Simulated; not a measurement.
# Sr3AgIrO6 (R-3c): the volume at zero pressure, part 2 of 3

Where does the pressure of Sr3AgIrO6 (R-3c) vanish?

DFT r²SCAN, scalar-relativistic, plane waves, PAW.

## Step 3: Another level, run 2

input.yaml reads:

```yaml
crystal:
  lattice:
    - [4.8053493667, 2.7743697504, 4.0380116527]
    - [-4.8053493667, 2.7743697504, 4.0380116527]
    - [0.0, -5.5487395008, 4.0380116527]
  atoms:
    - { symbol: Ir, position: [1.0, 0.0, 0.0], spin: 2.0 }
    - { symbol: Ir, position: [0.5, 0.5, 0.5], spin: 2.0 }
    - { symbol: O, position: [0.9255058097, 0.0611033613, 0.7241525657] }
    - { symbol: O, position: [0.0744941903, 0.9388966387, 0.2758474343] }
    - { symbol: O, position: [0.7241525657, 0.9255058097, 0.0611033613] }
    - { symbol: O, position: [0.2758474343, 0.0744941903, 0.9388966387] }
    - { symbol: O, position: [0.0611033613, 0.7241525657, 0.9255058097] }
    - { symbol: O, position: [0.9388966387, 0.2758474343, 0.0744941903] }
    - { symbol: O, position: [0.7758474343, 0.4388966387, 0.5744941903] }
    - { symbol: O, position: [0.2241525657, 0.5611033613, 0.4255058097] }
    - { symbol: O, position: [0.4388966387, 0.5744941903, 0.7758474343] }
    - { symbol: O, position: [0.5611033613, 0.4255058097, 0.2241525657] }
    - { symbol: O, position: [0.5744941903, 0.7758474343, 0.4388966387] }
    - { symbol: O, position: [0.4255058097, 0.2241525657, 0.5611033613] }
    - { symbol: Sr, position: [0.1053093727, 0.3946906273, 0.75] }
    - { symbol: Sr, position: [0.8946906273, 0.6053093727, 0.25] }
    - { symbol: Sr, position: [0.75, 0.1053093727, 0.3946906273] }
    - { symbol: Sr, position: [0.25, 0.8946906273, 0.6053093727] }
    - { symbol: Sr, position: [0.3946906273, 0.75, 0.1053093727] }
    - { symbol: Sr, position: [0.6053093727, 0.25, 0.8946906273] }
    - { symbol: Ag, position: [0.75, 0.75, 0.75] }
    - { symbol: Ag, position: [0.25, 0.25, 0.25] }
basis:
  ecutwfc: 500
  ecutrho_ratio: 4
kpoints:
  mp_grid: { grid: [4, 4, 4] }
hamiltonian:
  xc: r2scan
scf:
  occupations: { method: gaussian, width: 0.05 }
output:
  forces: true
  stress: true
  eigenvalues: true
  populations: true
magnetization:
  spin_polarized: true
relax:
  f_tol: 0.02
  max_steps: 40
  cell: { stress_tol: 0.2, fix: [volume] }
```

The run is started by

```console
dft run input.yaml --threads 8 --pin off --max-ram 22528MiB --backend cpu --events-out ev --progress --plain --runs-dir out
```

Standard output:

```text
Warning: RAYON_NUM_THREADS=8 ignored (pool sized by the plan → 8); use --threads N
Engine: dft, aarch64-unknown-linux-gnu
Pseudopotentials: kind: paw
Pseudopotential: Ir, paw, valence charge 17, recommended cutoff 500 eV (meta_gga), Ir.paw
Pseudopotential: O, paw, valence charge 6, recommended cutoff 500 eV (meta_gga), O.paw
Pseudopotential: Sr, paw, valence charge 10, recommended cutoff 500 eV (meta_gga), Sr.paw
Pseudopotential: Ag, paw, valence charge 19, recommended cutoff 500 eV (meta_gga), Ag.paw
Functional definition: r2SCAN
  parameter k0 = 0.174
  parameter k1 = 0.065
  parameter a1 = 4.9479
  exchange = r2scan_x(k0 = k0, k1 = k1, a1 = a1)
  correlation = r2scan_c
Crystal: 22 atoms, lattice volume = 323.004 Å³
Basis set: ecut = 500 eV, 8247 PW (Γ), exchange–correlation on 216×216×216 points (64 copies of the dense FFT grid, shifted against one another)
Bands: 126, of which v1, the nominal top of the filled ones, is band 102 counted from 1 (101 counted from 0)
Symmetry: 12 space group operations
Space group: R-3c (ITA 167), of the structure as read, at distance tolerance 6.9e-5 Å
Magnetic group: BNS 167.103 (UNI 1333), of the structure as read, at distance tolerance 6.9e-5 Å
k-points: 13 of 64
Non-local potential: Ir, projectors of the file, l = 0: 3, l = 1: 2, l = 2: 2, l = 3: 1
Non-local potential: O, projectors of the file, l = 0: 2, l = 1: 2, l = 2: 1
Non-local potential: Sr, projectors of the file, l = 0: 3, l = 1: 2, l = 2: 2
Non-local potential: Ag, projectors of the file, l = 0: 3, l = 1: 2, l = 2: 2, l = 3: 1
PAW form: soft (Blöchl's): semilocal exchange-correlation on the pseudo side does not see the compensation charge
PAW frozen core: Ir, regenerated for the run's functional (the file was generated under x = pbe(κ = 0.804, μ = 0.2195149727645171), c = pbe(β = 0.06672455060314922))
PAW frozen core: O, regenerated for the run's functional (the file was generated under x = pbe(κ = 0.804, μ = 0.2195149727645171), c = pbe(β = 0.06672455060314922))
PAW frozen core: Sr, regenerated for the run's functional (the file was generated under x = pbe(κ = 0.804, μ = 0.2195149727645171), c = pbe(β = 0.06672455060314922))
PAW frozen core: Ag, regenerated for the run's functional (the file was generated under x = pbe(κ = 0.804, μ = 0.2195149727645171), c = pbe(β = 0.06672455060314922))
PAW one-centre angular grid: Ir, 590 points (default); XC on 160 Gauss nodes
PAW one-centre angular grid: O, 302 points (default); XC on 160 Gauss nodes
PAW one-centre angular grid: Sr, 302 points (default); XC on 160 Gauss nodes
PAW one-centre angular grid: Ag, 590 points (default); XC on 160 Gauss nodes
Initial density: superposition of atomic densities (chi_scale 0.1, normalization cell, long waves kept (reshape's long-wave potential 0.03 eV rms))
Starting moments: Σ|m| = 4 μB on 2 of 22 sites
Initial wavefunctions: pseudopotential atomic-orbital guess
Functional: x = r2scan, c = r2scan; τ floored in thin density (d = 2e-4 eV/Å³)
SCF iter   1: F=—  HF=-67282.266404 eV  |F-HF|=—  |Δ(HF+E_count)|=         —  Δρ=5.04e-2 (↑5.04e-2 ↓4.37e-2)  dr2=5.84e1  dr2_τ=6.21e-1  dr2_m=2.76e-1  M=4.000 μB ∫|m|=4.319 μB  β_m=1.00  ethr=3.10e-3  ⟨swp⟩=8.7  Hψ=16236  notcnv=0  defer=85
Mixer restart at iter 1: flushing history
preconditioner: auto → Kerker (q_TF=auto, 2.527 Å⁻¹)  [metal: Δε(μ)=0.025 eV  Ē_g=13.637 eV  σ=0.050 eV  W_gap=0.27  n_scr=80 (ndim 8)  ℏωp=26.1 eV  f_vac=0.000  D(μ)=6.20/eV (n_scr^D=32)]
spin=Collinear: Kerker preconditioning applied to the charge; magnetization (m = ρ↑ − ρ↓) channel mixes plain (no charge-response kernel on spin).
SCF iter   2: F=—  HF=-67279.043333 eV  |F-HF|=—  |Δ(HF+E_count)|=    3.22e0  Δρ=3.18e-2 (↑3.18e-2 ↓3.12e-2)  dr2=3.00e1  dr2_τ=1.02e-1  dr2_m=3.02e-2  M=4.000 μB ∫|m|=4.299 μB  β_m=1.00  ethr=3.10e-3  ⟨swp⟩=3.1  Hψ=6546  notcnv=0  defer=411  κ⁻¹=1.0e0(r=1)
SCF iter   3: F=—  HF=-67272.626184 eV  |F-HF|=—  |Δ(HF+E_count)|=    6.42e0  Δρ=1.44e-2 (↑1.32e-2 ↓1.44e-2)  dr2=4.64e0  dr2_τ=2.04e-2  dr2_m=3.12e-2  M=4.000 μB ∫|m|=4.259 μB  β_m=1.00  ethr=3.10e-3  ⟨swp⟩=4.8  Hψ=7169  notcnv=0  defer=384  κ⁻¹=5.0e-2(r=2)
SCF iter   4: F=—  HF=-67271.912115 eV  |F-HF|=—  |Δ(HF+E_count)|=   7.14e-1  Δρ=1.10e-2 (↑1.02e-2 ↓1.10e-2)  dr2=1.72e0  dr2_τ=1.98e-2  dr2_m=8.55e-3  M=4.000 μB ∫|m|=4.234 μB  β_m=1.00  ethr=2.28e-3  ⟨swp⟩=3.2  Hψ=5187  notcnv=0  defer=422  κ⁻¹=1.4e-2(r=3)
SCF iter   5: F=—  HF=-67272.744277 eV  |F-HF|=—  |Δ(HF+E_count)|=   8.32e-1  Δρ=5.99e-3 (↑5.17e-3 ↓5.99e-3)  dr2=4.90e-1  dr2_τ=4.93e-3  dr2_m=1.24e-2  M=4.000 μB ∫|m|=4.220 μB  β_m=1.00  ethr=8.44e-4  ⟨swp⟩=2.8  Hψ=5927  notcnv=0  defer=422  κ⁻¹=2.3e-3(r=4)
SCF iter   6: F=—  HF=-67272.901512 eV  |F-HF|=—  |Δ(HF+E_count)|=   1.57e-1  Δρ=5.41e-3 (↑3.14e-3 ↓5.41e-3)  dr2=1.86e-1  dr2_τ=2.19e-3  dr2_m=1.07e-2  M=4.000 μB ∫|m|=4.231 μB  β_m=1.00  ethr=2.40e-4  ⟨swp⟩=3.2  Hψ=6462  notcnv=0  defer=395  κ⁻¹=1.2e-3(r=5)
SCF iter   7: F=—  HF=-67273.333163 eV  |F-HF|=—  |Δ(HF+E_count)|=         —  Δρ=1.66e-2 (↑3.17e-3 ↓1.66e-2)  dr2=3.85e-1  dr2_τ=1.72e-2  dr2_m=1.49e-1  M=4.000 μB ∫|m|=4.205 μB  β_m=1.00  ethr=9.14e-5  ⟨swp⟩=2.4  Hψ=6037  notcnv=0  defer=395
Mixer restart at iter 7: flushing history
SCF iter   8: F=—  HF=-67273.027192 eV  |F-HF|=—  |Δ(HF+E_count)|=   3.06e-1  Δρ=1.46e-3 (↑1.01e-3 ↓1.46e-3)  dr2=1.90e-2  dr2_τ=1.06e-3  dr2_m=7.62e-4  M=4.000 μB ∫|m|=4.206 μB  β_m=1.00  ethr=2.45e-5  ⟨swp⟩=2.8  Hψ=6966  notcnv=0  defer=389
SCF iter   9: F=—  HF=-67273.031753 eV  |F-HF|=—  |Δ(HF+E_count)|=   4.56e-3  Δρ=1.07e-3 (↑8.61e-4 ↓1.07e-3)  dr2=1.33e-2  dr2_τ=1.20e-4  dr2_m=1.27e-4  M=4.000 μB ∫|m|=4.207 μB  β_m=1.00  ethr=9.31e-6  ⟨swp⟩=2.0  Hψ=4536  notcnv=0  defer=389  κ⁻¹=1.0e0(r=1)
SCF iter  10: F=—  HF=-67273.033545 eV  |F-HF|=—  |Δ(HF+E_count)|=   1.79e-3  Δρ=5.89e-4 (↑5.89e-4 ↓5.60e-4)  dr2=5.07e-3  dr2_τ=2.91e-5  dr2_m=2.42e-5  M=4.000 μB ∫|m|=4.207 μB  β_m=1.00  ethr=6.51e-6  ⟨swp⟩=2.0  Hψ=4452  notcnv=0  defer=389  κ⁻¹=1.8e-1(r=2)
SCF iter  11: F=—  HF=-67273.033641 eV  |F-HF|=—  |Δ(HF+E_count)|=   9.60e-5  Δρ=3.13e-4 (↑3.13e-4 ↓2.82e-4)  dr2=1.17e-3  dr2_τ=1.60e-5  dr2_m=6.62e-5  M=4.000 μB ∫|m|=4.205 μB  β_m=1.00  ethr=2.48e-6  ⟨swp⟩=2.0  Hψ=5619  notcnv=0  defer=389  κ⁻¹=2.6e-2(r=3)
SCF iter  12: F=—  HF=-67273.033927 eV  |F-HF|=—  |Δ(HF+E_count)|=   2.86e-4  Δρ=2.30e-4 (↑1.74e-4 ↓2.30e-4)  dr2=5.53e-4  dr2_τ=3.84e-6  dr2_m=9.77e-6  M=4.000 μB ∫|m|=4.204 μB  β_m=1.00  ethr=5.73e-7  ⟨swp⟩=2.0  Hψ=5551  notcnv=0  defer=389  κ⁻¹=4.4e-3(r=4)
SCF iter  13: F=—  HF=-67273.033948 eV  |F-HF|=—  |Δ(HF+E_count)|=   2.06e-5  Δρ=1.61e-4 (↑1.33e-4 ↓1.61e-4)  dr2=2.60e-4  dr2_τ=1.18e-6  dr2_m=1.92e-6  M=4.000 μB ∫|m|=4.204 μB  β_m=1.00  ethr=2.71e-7  ⟨swp⟩=2.0  Hψ=5010  notcnv=0  defer=389  κ⁻¹=1.6e-3(r=5)
SCF iter  14: F=—  HF=-67273.033946 eV  |F-HF|=—  |Δ(HF+E_count)|=   1.51e-6  Δρ=5.71e-5 (↑5.71e-5 ↓4.79e-5)  dr2=4.07e-5  dr2_τ=3.97e-7  dr2_m=1.72e-6  M=4.000 μB ∫|m|=4.205 μB  β_m=1.00  ethr=1.27e-7  ⟨swp⟩=2.0  Hψ=5926  notcnv=0  defer=390  κ⁻¹=4.6e-4(r=6)
SCF iter  15: F=—  HF=-67273.033948 eV  |F-HF|=—  |Δ(HF+E_count)|=   1.77e-6  Δρ=4.00e-5 (↑3.47e-5 ↓4.00e-5)  dr2=1.25e-5  dr2_τ=2.31e-7  dr2_m=1.51e-7  M=4.000 μB ∫|m|=4.205 μB  β_m=1.00  ethr=2.00e-8  ⟨swp⟩=2.0  Hψ=5715  notcnv=0  defer=390  κ⁻¹=1.5e-4(r=7)
SCF iter  16: F=—  HF=-67273.033951 eV  |F-HF|=—  |Δ(HF+E_count)|=   3.55e-6  Δρ=2.58e-5 (↑2.44e-5 ↓2.58e-5)  dr2=4.30e-6  dr2_τ=9.70e-8  dr2_m=7.16e-8  M=4.000 μB ∫|m|=4.205 μB  β_m=1.00  ethr=6.11e-9  ⟨swp⟩=2.0  Hψ=5546  notcnv=0  defer=390  κ⁻¹=6.6e-5(r=8)
SCF iter  17: F=—  HF=-67273.033955 eV  |F-HF|=—  |Δ(HF+E_count)|=   3.62e-6  Δρ=1.12e-5 (↑9.17e-6 ↓1.12e-5)  dr2=9.51e-7  dr2_τ=1.17e-8  dr2_m=2.53e-8  M=4.000 μB ∫|m|=4.205 μB  β_m=1.00  ethr=2.11e-9  ⟨swp⟩=2.0  Hψ=5927  notcnv=0  defer=390  κ⁻¹=2.6e-5(r=8)
SCF iter  18: F=—  HF=-67273.033955 eV  |F-HF|=—  |Δ(HF+E_count)|=   1.94e-7  Δρ=5.61e-6 (↑4.41e-6 ↓5.61e-6)  dr2=2.16e-7  dr2_τ=4.89e-9  dr2_m=2.45e-8  M=4.000 μB ∫|m|=4.205 μB  β_m=1.00  ethr=4.66e-10  ⟨swp⟩=2.0  Hψ=5067  notcnv=0  defer=390  κ⁻¹=1.4e-5(r=8)
SCF iter  19: F=—  HF=-67273.033955 eV  |F-HF|=—  |Δ(HF+E_count)|=   1.09e-7  Δρ=3.28e-6 (↑2.60e-6 ↓3.28e-6)  dr2=5.79e-8  dr2_τ=2.15e-9  dr2_m=7.54e-9  M=4.000 μB ∫|m|=4.205 μB  β_m=1.00  ethr=1.06e-10  ⟨swp⟩=2.0  Hψ=5933  notcnv=0  defer=390  κ⁻¹=1.8e-5(r=8)
SCF iter  20: F=—  HF=-67273.033955 eV  |F-HF|=—  |Δ(HF+E_count)|=   3.59e-8  Δρ=1.57e-6 (↑1.47e-6 ↓1.57e-6)  dr2=2.28e-8  dr2_τ=4.76e-10  dr2_m=1.98e-10  M=4.000 μB ∫|m|=4.205 μB  β_m=1.00  ethr=2.84e-11  ⟨swp⟩=2.0  Hψ=5936  notcnv=0  defer=390  κ⁻¹=2.2e-5(r=8)
SCF iter  21: F=-67273.033955 eV  HF=-67273.033955 eV  |F-HF|=2.28e-8  |Δ(HF+E_count)|=   2.52e-8  Δρ=1.91e-6 (↑1.12e-6 ↓1.91e-6)  dr2=3.31e-8  dr2_τ=7.27e-10  dr2_m=1.25e-9  M=4.000 μB ∫|m|=4.205 μB  ethr=1.12e-11  ⟨swp⟩=13.0  Hψ=17540  notcnv=0
SCF 1 converged in 21 iterations: F = -67273.033955 eV  dr2 = 3.31e-8
relax step   1: F+E_penalty+E_count = -67273.03395545 eV  Δ(F+E_penalty+E_count) = +0.000e0 eV  max|allowed force component| = 2.119e-1 eV/Å  Δτ_max = 0.0000 Å  P = -3.238 GPa  Ω = 323.004 Å³  fix = [volume]  reactions: volume -3.238 GPa  (21 SCF iters, dr2 threshold 1.00e-7 eV, accepted)
[... 20 lines left out ...]
relax step   2: F+E_penalty+E_count = -67273.05093355 eV  Δ(F+E_penalty+E_count) = -1.698e-2 eV  max|allowed force component| = 2.999e-2 eV/Å  Δτ_max = 0.0126 Å  P = -2.396 GPa  Ω = 323.004 Å³  energy of the carried Pulay correction = +9.147e-17 eV  fix = [volume]  reactions: volume -2.396 GPa  (12 SCF iters, dr2 threshold 2.20e-6 eV, accepted)
[... 34 lines left out ...]
relax step   4: F+E_penalty+E_count = -67273.05614715 eV  Δ(F+E_penalty+E_count) = +8.024e-6 eV  max|allowed force component| = 1.126e-2 eV/Å  Δτ_max = 0.0000 Å  P = -2.511 GPa  Ω = 323.004 Å³  fix = [volume]  reactions: volume -2.511 GPa  stress off target by 6.17e-2 GPa on what of the cell is left free  SCF on the basis re-selected at this cell (its energy is not comparable with the rows above)  (12 SCF iters)
[... 1 line left out ...]
an SCF from antiferromagnetic starting moments (-2.00, 2.00, 0.00, 0.00, 0.00, 0.00, 0.00, 0.00, 0.00, 0.00, 0.00, 0.00, 0.00, 0.00, 0.00, 0.00, 0.00, 0.00, 0.00, 0.00, 0.00, 0.00 Bohr magnetons, atom by atom) was not made, so that it is not known whether that order lies lower: the deck asks for what bars it, or types moments that do (magnetization.spin_polarized, in the input reference, names some of the keys), or the run goes by scf.lower_state_search: light, the default, which as a rule tries one only behind a close that has lost an order of both signs, or on which an open d or half-filled 4f shell of a PAW file has lost a moment that was set nearer to Hund's than to what is left; or, under a Hubbard U, one that names an f shell that the input leaves bare beside given moments, or a larger moment for a shell of low spin that is given one. standard, with a start from the atoms, tries one behind each close (in a relaxation, ahead of its steps or at their end). To set out from that order, type those moments (crystal.atoms[].spin; where shells were raised to Hund's moment, beside crystal.symmetry.detect: false) under scf.lower_state_search: light. The bands of the close that named these starting moments, or of the one ahead of a search that led to it (under cold or Methfessel-Paxton smearing those of the Gaussian ahead of it) read a cost of +5.85 meV for the turn to them, carried on from a small turn (+5.85 by the pairs of d shells alone)
SCF converged after 12 iterations
Stability not checked: this state was not tested for a lower state beside it, because the mixer in use, unlike msr1, does not test its closes by its own steps (another_mixer; see scf.mixing.algorithm and scf.lower_state_search)
Magnetization: 4.0000 μB (104.0000 up, 100.0000 down)
Absolute magnetization: 4.1992 μB (∫|ρ↑−ρ↓|, with the PAW one-centre terms)
Spin contamination: 0.0130 ħ² per cell (⟨S²⟩ above its minimum at these occupations)
Per-site moments (μB) at R_I (Å): [(0.7926306771678501, 0.8224103375648538), (0.7926306771678501, 0.8224103375648538), (0.1260873105306904, 0.8224103375648539), (0.1260873105306905, 0.822410337564854), (0.12608731053069067, 0.8224103375648543), (0.1260873105306905, 0.8224103375648543), (0.12608731053069058, 0.8224103375648538), (0.12608731053069056, 0.822410337564854), (0.12608731053069067, 0.8224103375648546), (0.12608731053069078, 0.8224103375648542), (0.12608731053069053, 0.8224103375648543), (0.12608731053069075, 0.8224103375648542), (0.1260873105306907, 0.8224103375648538), (0.12608731053069064, 0.8224103375648542), (0.0003394235153223879, 1.0730569610098315), (0.000339423515322184, 1.0730569610098315), (0.00033942351532236973, 1.0730569610098322), (0.00033942351532237266, 1.0730569610098313), (0.0003394235153224252, 1.0730569610098317), (0.00033942351532226586, 1.0730569610098313), (0.0702214057236205, 1.0181808696904364), (0.0702214057236206, 1.0181808696904364)]
Free energy (F): -67273.056147 eV
Harris-Foulkes:  -67273.056147 eV  (|F-HF|=4.51e-10)
Internal energy: -67273.046208 eV  (E = F + TS)
E sigma→0 (E₀):  -67273.051178 eV
Entropy (-TS):   -0.009939 eV (-0.452 meV/atom)
Fermi energy:    10.596000 eV
--- Per-component energies (eV) ---
  E_band       = -1701.730310
  E_kinetic    = 5886.345723
  E_local      = -18454.468474  (includes V_loc(G=0)·N_el)
  E_nonlocal   = 2093.991680
  E_hartree    = 7055.519752
  E_xc         = -2732.265145
  E_vxc        = -3528.811549  (∫ρ·V_xc dr)
  E_paw        = -44557.219517  (= ΣΔE_a)
  E_vpaw       = -2026.584938  (= ΣTr[D̂ρ^β])
  E_aug_tail   = 0.012571  (compensation charges beyond the density's cutoff)
  E_vtau       = 216.745064  (kinetic-family band-sum trace: ∫τ·v_τ [+ j·A + Jᵃ·Aᵃ] dr)
  E_ewald      = -16562.050880
  E_core_change = -2.911919  (= ΣΔE_core)
  E_smearing   = -0.009939  (= −TS)
  E_closure    = -0.000000  (closes the sum)
  Σ components = -67273.056147   (vs F -67273.056147, Δ=0.00e0)
--- Forces (eV/Å), atoms counted from 1 ---
  atom   1  Ir     0.00000000     0.00000000     0.00000000
  atom   2  Ir     0.00000000    -0.00000000     0.00000000
  atom   3  O      0.00267190    -0.00555006     0.01126059
  atom   4  O     -0.00267190     0.00555006    -0.01126059
  atom   5  O      0.00347055     0.00508897     0.01126059
  atom   6  O     -0.00347055    -0.00508897    -0.01126059
  atom   7  O     -0.00614245     0.00046110     0.01126059
  atom   8  O      0.00614245    -0.00046110    -0.01126059
  atom   9  O     -0.00614245    -0.00046110    -0.01126059
  atom  10  O      0.00614245     0.00046110     0.01126059
  atom  11  O      0.00267190     0.00555006    -0.01126059
  atom  12  O     -0.00267190    -0.00555006     0.01126059
  atom  13  O      0.00347055    -0.00508897    -0.01126059
  atom  14  O     -0.00347055     0.00508897     0.01126059
  atom  15  Sr     0.00551643     0.00000000    -0.00000000
  atom  16  Sr    -0.00551643     0.00000000     0.00000000
  atom  17  Sr    -0.00275821     0.00477736     0.00000000
  atom  18  Sr     0.00275821    -0.00477736    -0.00000000
  atom  19  Sr    -0.00275821    -0.00477736     0.00000000
  atom  20  Sr     0.00275821     0.00477736     0.00000000
  atom  21  Ag    -0.00000000     0.00000000     0.00000000
  atom  22  Ag     0.00000000    -0.00000000     0.00000000
  max |Σ_I F_I| component: 9.54e-18 eV/Å
--- Stress (GPa, compression-positive) ---
       -2.541506      -0.000000      -0.000000
       -0.000000      -2.541506       0.000000
       -0.000000       0.000000      -2.448940
  P = ⅓ Tr σ = -2.5107 GPa (-25.107 kbar)
--- Band table (eV; the first three rows and the last of 26) ---
[... 4 lines left out ...]
--- Relaxed structure (3 steps of the walk, 3 accepted, 1 SCFs on fresh bases) ---
  F+E_penalty+E_count = -67273.05614715 eV   max|allowed force component| = 1.126e-2 eV/Å   (the final SCF, on the basis selected at the relaxed cell)
  cell:  # Å, volume = 323.0042 Å³
    - [4.815548268702677, 2.780258089231127, 4.020925467857539]
    - [-4.815548268702677, 2.780258089231127, 4.020925467857539]
    - [-6.329871130804801e-19, -5.560516178462254, 4.020925467857539]
  atoms:
    - { symbol: Ir, position: [1.0, 0.0, -5.551115123125783e-17] }
    - { symbol: Ir, position: [0.49999999999999994, 0.49999999999999994, 0.49999999999999994] }
    - { symbol: O, position: [0.9259969908502368, 0.06069691847394687, 0.7256260356457677] }
    - { symbol: O, position: [0.07400300914976327, 0.9393030815260532, 0.27437396435423245] }
    - { symbol: O, position: [0.7256260356457676, 0.9259969908502366, 0.06069691847394698] }
    - { symbol: O, position: [0.2743739643542324, 0.07400300914976338, 0.939303081526053] }
    - { symbol: O, position: [0.06069691847394687, 0.7256260356457678, 0.9259969908502366] }
    - { symbol: O, position: [0.9393030815260532, 0.27437396435423234, 0.07400300914976343] }
    - { symbol: O, position: [0.7743739643542324, 0.43930308152605313, 0.5740030091497634] }
    - { symbol: O, position: [0.22562603564576758, 0.5606969184739469, 0.4259969908502365] }
    - { symbol: O, position: [0.43930308152605285, 0.5740030091497632, 0.7743739643542322] }
    - { symbol: O, position: [0.5606969184739469, 0.42599699085023657, 0.22562603564576753] }
    - { symbol: O, position: [0.5740030091497633, 0.7743739643542322, 0.4393030815260531] }
    - { symbol: O, position: [0.42599699085023657, 0.22562603564576755, 0.5606969184739469] }
    - { symbol: Sr, position: [0.10552216483210125, 0.3944778351678986, 0.75] }
    - { symbol: Sr, position: [0.8944778351678987, 0.6055221648321013, 0.24999999999999983] }
    - { symbol: Sr, position: [0.75, 0.10552216483210136, 0.3944778351678986] }
    - { symbol: Sr, position: [0.2499999999999999, 0.8944778351678986, 0.6055221648321013] }
    - { symbol: Sr, position: [0.39447783516789864, 0.75, 0.1055221648321012] }
    - { symbol: Sr, position: [0.6055221648321012, 0.2499999999999999, 0.8944778351678986] }
    - { symbol: Ag, position: [0.75, 0.75, 0.75] }
    - { symbol: Ag, position: [0.24999999999999997, 0.24999999999999997, 0.24999999999999997] }
--- Löwdin populations: 22 sites ---
  site symbol       q [e]    m [muB]
     0     Ir     15.4011     1.0304
     1     Ir     15.4011     1.0304
     2      O      7.0542     0.1522
     3      O      7.0542     0.1522
     4      O      7.0542     0.1522
     5      O      7.0542     0.1522
     6      O      7.0542     0.1522
     7      O      7.0542     0.1522
     8      O      7.0542     0.1522
     9      O      7.0542     0.1522
    10      O      7.0542     0.1522
    11      O      7.0542     0.1522
    12      O      7.0542     0.1522
    13      O      7.0542     0.1522
    14     Sr      8.2943     0.0069
    15     Sr      8.2943     0.0069
    16     Sr      8.2943     0.0069
    17     Sr      8.2943     0.0069
    18     Sr      8.2943     0.0069
    19     Sr      8.2943     0.0069
    20     Ag     18.3957     0.0468
    21     Ag     18.3957     0.0468
  spilling = 0.009758 (of n_electrons = 204.000000)
```

It took 2.8 min on 8 threads of Arm Neoverse V2, shared host; peak memory 3.5 GiB.

The steps of the relaxation:

```tsv
step	energy from step 1 (meV/atom)	largest force component (eV/Å)	pressure (GPa)	volume (Å³/atom)
1	0.0	0.212	-3.24	14.682
2	-0.8	0.030	-2.40	14.682
3	-1.0	0.011	-2.51	14.682
4	-1.0	0.011	-2.51	14.682
```

Step 1 is the start. Step 4 repeats the geometry before it on a plane-wave basis chosen anew for the final cell, which leaves the energy as it was. The run keeps the 12 symmetry operations that it found, so it can't reach a distortion that breaks them.

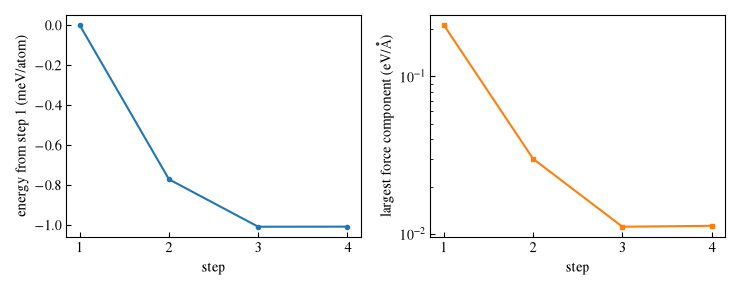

Energy and largest force along the relaxation.

In short: volume 14.682 Å³/atom, pressure -2.51 GPa, a metal on this mesh, moments in the atoms' spheres Ir 0.79; O 0.13; Ag 0.07 μB.

(Part 2 of 3 ends here.)
